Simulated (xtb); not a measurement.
## Run report: C₄H₅BrSi, calculation of the molecule and its ions

System: C₄H₅BrSi, SMILES C#C[Si@@H]1C[C@@H]1Br.
Method: GFN1-xTB (xtb 6.7.1).

The geometry was optimised with GFN2-xTB.

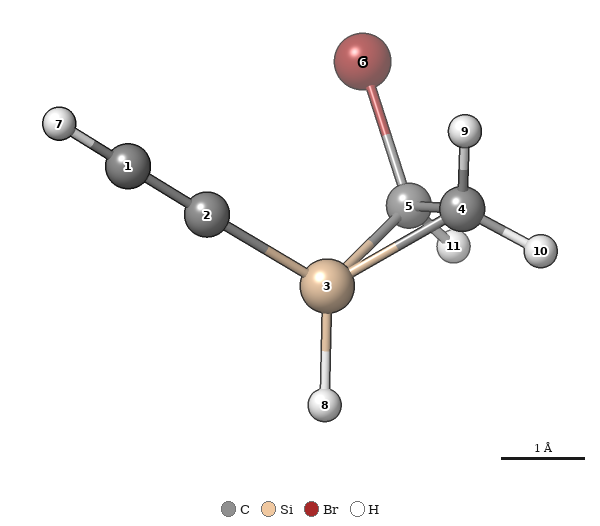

*The structure as given in the input (ball-and-stick view, seen at a tilt; atoms are numbered from 1 in the order of the input).*

Bond lengths as drawn: Br–C 1.95 Å, C–C 1.20 to 1.53 Å, C–H 1.05 to 1.08 Å, C–Si 1.83 to 1.90 Å and H–Si 1.45 Å.

## Input file (start.xyz)
```
11

C     -0.46655200    -0.90453800     2.71594100
C     -0.12290300    -0.89285100     1.56304700
Si     0.36816800    -0.85582000    -0.20192200
C      0.88397300     0.82833900    -0.88210300
C     -0.53929700     0.42664200    -1.27148000
Br    -1.98174700     1.53890200    -0.57893000
H     -0.76598200    -0.90945800     3.72429900
H      0.79820200    -2.08514200    -0.83865900
H      0.96620700     1.66297200    -0.19849400
H      1.58046800     0.92633300    -1.70518200
H     -0.72055600     0.26462100    -2.32651600
```

Run on 1 thread of Intel Xeon @ 2.70GHz, 189 GiB of memory available, shared host.

Run as:
```bash
xtb start.xyz --vipea --gfn 2 --acc 0.001 > out.txt 2> xtb.err
```

## What the program printed
```
* xtb version 6.7.1
   ID    Z sym.   atoms
    1    6 C      1, 2, 4, 5
    2   14 Si     3
    3   35 Br     6
    4    1 H      7-11

           -------------------------------------------------
          |                Calculation Setup                |
           -------------------------------------------------

          program call               : xtb start.xyz --vipea --gfn 2 --acc 0.001
          coordinate file            : start.xyz
          omp threads                :                     1

           -------------------------------------------------
          |                 G F N 1 - x T B                 |
           -------------------------------------------------

      * Hamiltonian:
        H0-scaling (s, p, d)           1.850000    2.250000    2.000000
        zeta-weighting                 0.000000
      * Dispersion:
        s8                             2.400000
        a1                             0.630000
        a2                             5.000000
        s9                             0.000000
      * Repulsion:
        kExp                           1.500000
        rExp                           1.000000
      * Coulomb:
        alpha                          2.000000
        third order                    atomic
        anisotropic                    false
      * Halogen bond correction:
        rad-scale                      1.300000
        damping                        0.440000

          ...................................................
          :                      SETUP                      :
          :.................................................:
          :  # basis functions                  46          :
          :  # atomic orbitals                  44          :
          :  # shells                           24          :
          :  # electrons                        32          :
          :  # halogen bonds                     0          :
          :  max. iterations                   250          :
          :  Hamiltonian                  GFN1-xTB          :
          :  restarted?                      false          :
          :  GBSA solvation                  false          :
          :  PC potential                    false          :
          :  electronic temp.          300.0000000     K    :
          :  accuracy                    0.0010000          :
          :  -> integral cutoff          0.5500000E+02      :
          :  -> integral neglect         0.1000000E-10      :
          :  -> SCF convergence          0.1000000E-08 Eh   :
          :  -> wf. convergence          0.2000000E-07 e    :
          :  Broyden damping             0.4000000          :
          :  net charge                          0          :
          :  unpaired electrons                  0          :
          ...................................................

 iter      E             dE          RMSdq      gap      omega  full diag
   1    -16.9726402 -0.169726E+02  0.874E+00    3.08       0.0  T
   2    -16.9942008 -0.215606E-01  0.511E+00    3.07       1.0  T
   3    -16.9783282  0.158727E-01  0.136E+00    2.87       1.0  T
   4    -16.9980825 -0.197543E-01  0.226E-01    2.98       1.0  T
   5    -16.9982693 -0.186833E-03  0.596E-02    3.02       1.0  T
   6    -16.9983082 -0.388577E-04  0.159E-02    3.02       1.9  T
   7    -16.9983096 -0.143384E-05  0.450E-03    3.02       6.7  T
   8    -16.9983097 -0.946576E-07  0.177E-03    3.02      17.1  T
   9    -16.9983097 -0.736212E-08  0.404E-04    3.02      74.7  T
  10    -16.9983097 -0.458293E-09  0.541E-05    3.02     557.2  T
  11    -16.9983097 -0.839506E-11  0.214E-05    3.02    1406.3  T
  12    -16.9983097 -0.158806E-11  0.168E-06    3.02   17983.1  T
  13    -16.9983097  0.000000E+00  0.676E-07    3.02   44630.5  T
  14    -16.9983097  0.355271E-14  0.371E-08    3.02  100000.0  T
  15    -16.9983097  0.142109E-13  0.752E-09    3.02  100000.0  T

   *** convergence criteria satisfied after 15 iterations ***

         #    Occupation            Energy/Eh            Energy/eV
      -------------------------------------------------------------
         1        2.0000           -0.6885497             -18.7364
       ...           ...                  ...                  ...
        10        2.0000           -0.4801430             -13.0654
        11        2.0000           -0.4779193             -13.0048
        12        2.0000           -0.4699589             -12.7882
        13        2.0000           -0.4595431             -12.5048
        14        2.0000           -0.4214818             -11.4691
        15        2.0000           -0.4072278             -11.0812
        16        2.0000           -0.3770053             -10.2588 (HOMO)
        17                         -0.2659743              -7.2375 (LUMO)
        18                         -0.2570612              -6.9950
        19                         -0.2281581              -6.2085
        20                         -0.1893007              -5.1511
        21                         -0.1756488              -4.7796
       ...                                ...                  ...
        44                          1.4335216              39.0081
      -------------------------------------------------------------
                  HL-Gap            0.1110310 Eh            3.0213 eV
             Fermi-level           -0.3214898 Eh           -8.7482 eV

 SCC (total)                   0 d,  0 h,  0 min,  0.026 sec
 SCC setup                      ...        0 min,  0.000 sec (  0.586%)
 Dispersion                     ...        0 min,  0.000 sec (  0.483%)
 classical contributions        ...        0 min,  0.000 sec (  0.103%)
 integral evaluation            ...        0 min,  0.006 sec ( 23.421%)
 iterations                     ...        0 min,  0.008 sec ( 31.218%)
 molecular gradient             ...        0 min,  0.011 sec ( 43.304%)
 printout                       ...        0 min,  0.000 sec (  0.839%)

         :::::::::::::::::::::::::::::::::::::::::::::::::::::
         ::                     SUMMARY                     ::
         :::::::::::::::::::::::::::::::::::::::::::::::::::::
         :: total energy             -16.750007559491 Eh    ::
         :: gradient norm              0.053979075129 Eh/a0 ::
         :: HOMO-LUMO gap              3.021308303268 eV    ::
         ::.................................................::
         :: SCC energy               -16.998309729003 Eh    ::
         :: -> electrostatic           0.004957566969 Eh    ::
         :: repulsion energy           0.253150699349 Eh    ::
         :: dispersion energy         -0.004848529837 Eh    ::
         :: halogen bond corr.         0.000000000000 Eh    ::
         :: add. restraining           0.000000000000 Eh    ::
         :: total charge              -0.000000000000 e     ::
         :::::::::::::::::::::::::::::::::::::::::::::::::::::

           -------------------------------------------------
          |        vertical delta SCC IP calculation        |
           -------------------------------------------------

 iter      E             dE          RMSdq      gap      omega  full diag
   1    -16.4923072 -0.164923E+02  0.137E+00    3.02       0.0  T
   2    -16.5126443 -0.203371E-01  0.112E+00    3.61       1.0  T
   3    -16.5158247 -0.318036E-02  0.751E-01    3.69       1.0  T
   4    -16.5142139  0.161082E-02  0.477E-01    3.59       1.0  T
   5    -16.5157743 -0.156048E-02  0.256E-01    3.69       1.0  T
   6    -16.5164406 -0.666280E-03  0.739E-02    3.66       1.0  T
   7    -16.5165357 -0.950541E-04  0.178E-02    3.67       1.7  T
   8    -16.5165383 -0.259112E-05  0.502E-03    3.67       6.0  T
   9    -16.5165383 -0.823048E-07  0.168E-03    3.67      17.9  T
  10    -16.5165384 -0.214695E-07  0.447E-04    3.67      67.4  T
  11    -16.5165384 -0.147522E-08  0.988E-05    3.67     305.1  T
  12    -16.5165384 -0.817657E-10  0.829E-05    3.67     363.9  T
  13    -16.5165384 -0.991456E-10  0.101E-05    3.67    2985.0  T
  14    -16.5165384 -0.135714E-11  0.389E-06    3.67    7746.5  T
  15    -16.5165384 -0.252243E-12  0.282E-07    3.67  100000.0  T
  16    -16.5165384  0.355271E-13  0.458E-08    3.67  100000.0  T
  17    -16.5165384 -0.106581E-13  0.395E-09    3.67  100000.0  T
     SCC iter.                  ...        0 min,  0.008 sec
     gradient                   ...        0 min,  0.011 sec
------------------------------------------------------------------------
empirical IP shift (eV):    4.8455
delta SCC IP (eV):    8.2642
------------------------------------------------------------------------
           -------------------------------------------------
          |        vertical delta SCC EA calculation        |
           -------------------------------------------------

 iter      E             dE          RMSdq      gap      omega  full diag
   1    -17.0714528 -0.170715E+02  0.221E+00    0.17       0.0  T
   2    -17.1242897 -0.528368E-01  0.225E+00    0.19       1.0  T
   3    -17.1535304 -0.292408E-01  0.163E+00    0.31       1.0  T
   4    -17.1612471 -0.771671E-02  0.995E-01    0.42       1.0  T
   5    -17.1584496  0.279757E-02  0.574E-01    0.42       1.0  T
   6    -17.1626935 -0.424396E-02  0.331E-01    0.46       1.0  T
   7    -17.1633709 -0.677391E-03  0.184E-01    0.50       1.0  T
   8    -17.1631285  0.242465E-03  0.122E-01    0.53       1.0  T
   9    -17.1634642 -0.335727E-03  0.104E-02    0.52       2.9  T
  10    -17.1634639  0.283307E-06  0.641E-03    0.52       4.7  T
  11    -17.1634650 -0.108020E-05  0.179E-03    0.52      16.9  T
  12    -17.1634650 -0.401757E-07  0.463E-04    0.52      65.2  T
  13    -17.1634650 -0.367342E-08  0.231E-04    0.52     130.3  T
  14    -17.1634650 -0.860652E-09  0.161E-04    0.52     187.2  T
  15    -17.1634650 -0.450399E-09  0.514E-05    0.52     586.8  T
  16    -17.1634650 -0.528395E-10  0.501E-06    0.52    6017.6  T
  17    -17.1634650 -0.508038E-12  0.236E-06    0.52   12758.0  T
  18    -17.1634650 -0.746070E-13  0.864E-07    0.52   34904.2  T
  19    -17.1634650  0.355271E-14  0.289E-07    0.52  100000.0  T
  20    -17.1634650 -0.248690E-13  0.303E-08    0.52  100000.0  T
  21    -17.1634650 -0.142109E-13  0.755E-09    0.52  100000.0  T
     SCC iter.                  ...        0 min,  0.010 sec
     gradient                   ...        0 min,  0.011 sec
------------------------------------------------------------------------
empirical EA shift (eV):    4.8455
delta SCC EA (eV):   -0.3514
------------------------------------------------------------------------
           -------------------------------------------------
          |                Property Printout                |
           -------------------------------------------------

    * Orbital Energies and Occupations

         #    Occupation            Energy/Eh            Energy/eV
      -------------------------------------------------------------
         1        2.0000           -0.5140732             -13.9886
       ...           ...                  ...                  ...
         5        2.0000           -0.4109304             -11.1820
         6        2.0000           -0.3834194             -10.4334
         7        2.0000           -0.3648429              -9.9279
         8        2.0000           -0.3364331              -9.1548
         9        2.0000           -0.3067952              -8.3483
        10        2.0000           -0.3015974              -8.2069
        11        2.0000           -0.2892576              -7.8711
        12        2.0000           -0.2766662              -7.5285
        13        2.0000           -0.2707532              -7.3676
        14        2.0000           -0.2504708              -6.8157
        15        2.0000           -0.2363435              -6.4312
        16        2.0000           -0.2087823              -5.6813
        17        1.0000           -0.0789021              -2.1470 (HOMO)
        18        0.0000           -0.0598372              -1.6283 (LUMO)
        19                         -0.0527131              -1.4344
        20                         -0.0002371              -0.0065
        21                          0.0103439               0.2815
        22                          0.0346487               0.9428
        23                          0.0663729               1.8061
        24                          0.0690618               1.8793
        25                          0.0891159               2.4250
        26                          0.0964080               2.6234
        27                          0.1002582               2.7282
        28                          0.1107196               3.0128
       ...                                ...                  ...
        44                          1.6221715              44.1415
      -------------------------------------------------------------
                  HL-Gap            0.0190649 Eh            0.5188 eV
             Fermi-level           -0.1066060 Eh           -2.9009 eV

  Mulliken/CM5 charges         n(s)   n(p)   n(d)
     1C    -0.20011 -0.25068   1.077  3.123  0.000
     2C    -0.07630 -0.04036   1.100  2.976  0.000
     3Si   -0.37213 -0.58670   1.235  2.439  0.699
     4C    -0.12082 -0.18800   0.993  3.128  0.000
     5C    -0.01560 -0.04950   1.058  2.957  0.000
     6Br   -0.17285 -0.15997   1.955  5.192  0.026
     7H     0.00178  0.05709   0.998  0.000  0.000
     8H    -0.02898  0.05959   1.029  0.000  0.000
     9H     0.01088  0.06885   0.989  0.000  0.000
    10H    -0.00738  0.04905   1.007  0.000  0.000
    11H    -0.01849  0.04063   1.018  0.000  0.000

Wiberg/Mayer (AO) data.
largest (>0.10) Wiberg bond orders for each atom

 ---------------------------------------------------------------------------
     #   Z sym  total        # sym  WBO       # sym  WBO       # sym  WBO
 ---------------------------------------------------------------------------
     1   6 C    3.870 --     2 C    2.528     7 H    0.985     3 Si   0.270
     2   6 C    3.967 --     1 C    2.528     3 Si   1.340
     3  14 Si   4.657 --     2 C    1.340     4 C    0.970     5 C    0.961
                             8 H    0.933     1 C    0.270
     4   6 C    3.935 --     3 Si   0.970    10 H    0.962     9 H    0.955
                             5 C    0.947
     5   6 C    3.869 --    11 H    0.974     3 Si   0.961     4 C    0.947
                             6 Br   0.908
     6  35 Br   1.095 --     5 C    0.908
     7   1 H    0.999 --     1 C    0.985
     8   1 H    1.000 --     3 Si   0.933
     9   1 H    1.017 --     4 C    0.955
    10   1 H    1.009 --     4 C    0.962
    11   1 H    1.020 --     5 C    0.974
 ---------------------------------------------------------------------------

Topologies differ in total number of bonds
Writing topology from bond orders to xtbtopo.mol

 dipole moment from electron density (au)
     X       Y       Z
   0.6644   0.5707  -1.0959  total (Debye):    3.566

           -------------------------------------------------
          | TOTAL ENERGY              -16.915162861912 Eh   |
          | GRADIENT NORM               0.145190154058 Eh/α |
          | HOMO-LUMO GAP               0.518783063649 eV   |
           -------------------------------------------------

------------------------------------------------------------------------
------------------------------------------------------------------------
 total:
 *  cpu-time:     0 d,  0 h,  0 min,  0.091 sec
 * ratio c/w:     0.992 speedup
 SCF:
 *  cpu-time:     0 d,  0 h,  0 min,  0.078 sec
 * ratio c/w:     0.995 speedup
```

## Results in brief

```csv
quantity,value
outcome,converged
electrons treated,32
total energy,−16.750008 hartree
dispersion energy,−0.004849 hartree
basis functions,46
peak memory,0.073 GiB
```
